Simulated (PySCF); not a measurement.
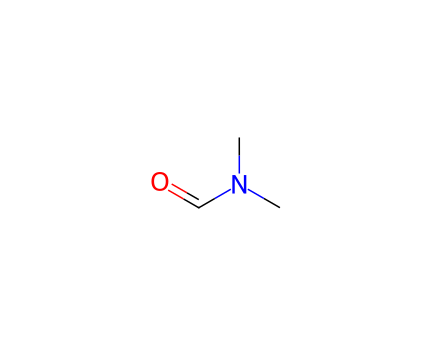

Source: calculation with PySCF.

Skeletal drawing of a molecule.

**Transcribe the drawing into SMILES.**

CN(C)C=O

**Give the formula, hydrogens included.**

C3H7NO.

Timing: the PBE0-D3(BJ)/def2-SVP geometry optimisation behind this (12 atoms in its input) took 81 s (wall time) on one thread (processor not recorded).
